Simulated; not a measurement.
C3H9NSi: several calculations on one system

### Relaxation

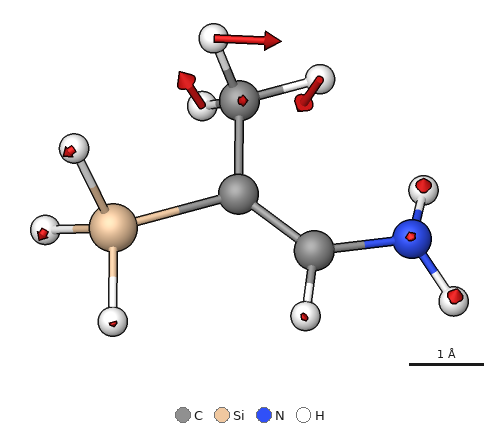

A relaxation of C$_{3}$H$_{9}$NSi. The starting structure is drawn; red arrows show the displacements, at their true length. The two geometries are superimposed by the best rigid fit.

The picture is a ball-and-stick view, seen at a tilt.

The run was meant to prepare an end point of a later path (hydrogen shift) calculation, from a guessed geometry; whether the relaxed structure still is that end point isn't judged here.

Theory: RKS PBE-D4/def2-SVP. (no spin polarisation; force threshold 0.02 eV/Å; at most 50 steps)

What happened in the run?

Answer. The energy falls by 9.48 kcal/mol in 15 geometry steps. The largest force component goes from 2.9 to 0.018 eV/Å. The atom that moves furthest after the best rigid fit is an H atom (0.94 Å). Largest moves by element: H 0.94 Å, C 0.14 Å, N 0.13 Å, Si 0.07 Å. Near-neighbour distances that change, for instance: C–H 1.173 → 1.116 Å, C–H 1.049 → 1.104 Å, H–Si 1.465 → 1.508 Å, H–N 1.063 → 1.021 Å. Bond angles that change, for instance: C–C–C 129.0° → 120.3°, C–C–Si 112.0° → 120.5°, H–C–H 111.9° → 106.6°. Among other motions, groups turn about C–C by about 45°. The run took 19 s on 2 threads of Intel(R) Xeon(R) 6975P-C (Granite Rapids) (shared host), peak memory 0.17 GiB.

### Relaxation

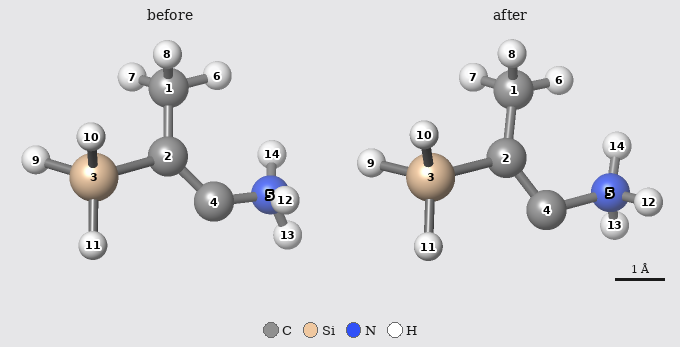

The structure of C3H9NSi before (left) and after (right) a relaxation, at one scale.

A ball-and-stick model, seen at a tilt.

The run was meant to prepare an end point of a later path (hydrogen shift) calculation, from a guessed geometry; whether the relaxed structure still is that end point isn't judged here.

All numbers below come from an electronic-structure code, RKS PBE-D4/def2-SVP. Set-up: no spin polarisation; force threshold 0.02 eV/Å; at most 50 steps.

What changed between the two?

Answer. H12 moves most after the best rigid fit: 0.55 Å. Largest moves by element: H 0.55 Å, C 0.27 Å, N 0.10 Å, Si 0.08 Å. Among the contacts that change: C4–H12 1.494 → 2.128 Å, C4–N5 1.403 → 1.586 Å, C1–H6 1.173 → 1.116 Å, Si3–H9 1.477 → 1.516 Å. Among the angles between lasting bonds that change: C4–N5–H12 73.7° → 106.9°, H12–N5–H14 131.3° → 107.9°, C2–C4–N5 125.7° → 110.7°. Over 9 accepted moves (10 points after the start) the energy falls by 135.4 kJ/mol. Largest force component: 3.8 eV/Å at the start, 0.016 eV/Å at the end. The line search rejected the trial step at point 6 of the run, counted from 0. The run took 14 s on 2 threads of Intel(R) Xeon(R) 6975P-C (Granite Rapids) (shared host), peak memory 0.17 GiB.

### Path

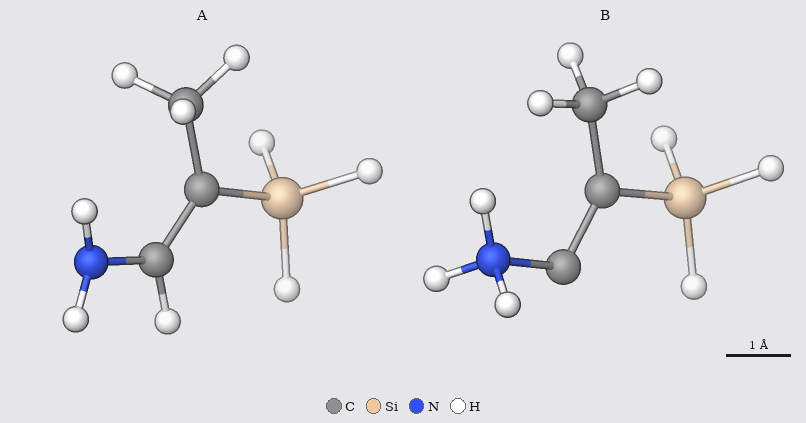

The two relaxed end points of a path for C3H9NSi. A ball-and-stick model, seen from a free direction.

All numbers below come from RKS PBE-D4/def2-SVP.

Settings: 9 movable images; climbing image; force threshold 0.03 eV/Å; iteration limit 60.

Start:
```xyz
14

C    -0.6533    0.4069    1.3000
C     0.0948   -0.1408    0.1037
Si    1.2203   -1.6113    0.2847
C    -0.0285    0.4566   -1.1209
N    -0.7579    1.5927   -1.3950
H    -1.7249    0.6126    1.0657
H    -0.6529   -0.2963    2.1576
H    -0.2160    1.3628    1.6708
H     0.4890   -2.8172    0.8300
H     2.3651   -1.3612    1.2410
H     1.8019   -1.9697   -1.0602
H     0.5161    0.0579   -1.9944
H    -1.0380    1.7647   -2.3596
H    -1.4283    1.9131   -0.6947
```

End:
```xyz
14

C    -0.5643    0.3891    1.2141
C     0.1687   -0.2405    0.0428
Si    1.2680   -1.7192    0.4120
C     0.1929    0.0798   -1.2827
N    -0.7291    1.3366   -1.5736
H    -1.2144    1.2575    0.9527
H    -1.2244   -0.3463    1.7228
H     0.1448    0.7565    1.9876
H     0.4840   -2.8175    1.1025
H     2.3688   -1.3482    1.3852
H     1.8926   -2.2813   -0.8308
H    -0.1305    2.0525   -2.0132
H    -1.4053    1.0545   -2.2997
H    -1.2644    1.7970   -0.7908
```

What barrier does the band find between them, and by what path?

Answer. The highest point, image 7, lies 3.72 eV above the start and 0.76 eV above the end; the end is at +2.96 eV relative to the start. A hydrogen atom shifts from one atom to another. Breaking: C4–H12 (1.10 → 1.40 at the top → 2.13 Å). Forming: N5–H12 (2.08 → 1.17 at the top → 1.03 Å). The band converged in 12 iterations, with a climbing image at the top.

Energies of the converged images:

```
image  path (Å)  E (eV)
    0      0.00   0.000
    1      0.38   0.002
    2      0.76   0.012
    3      1.14   0.070
    4      1.52   0.308
    5      1.90   1.116
    6      2.28   2.727
    7      2.66   3.716
    8      3.15   3.158
    9      3.65   2.976
   10      4.14   2.957
```

The geometry at the top of the path:

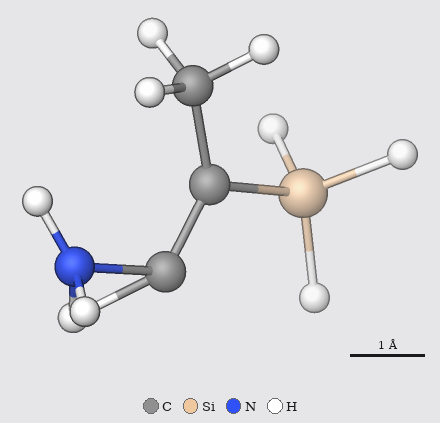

Cost: 2.1 min on 2 threads of Intel(R) Xeon(R) 6975P-C (Granite Rapids) (shared host), peak memory 0.18 GiB.
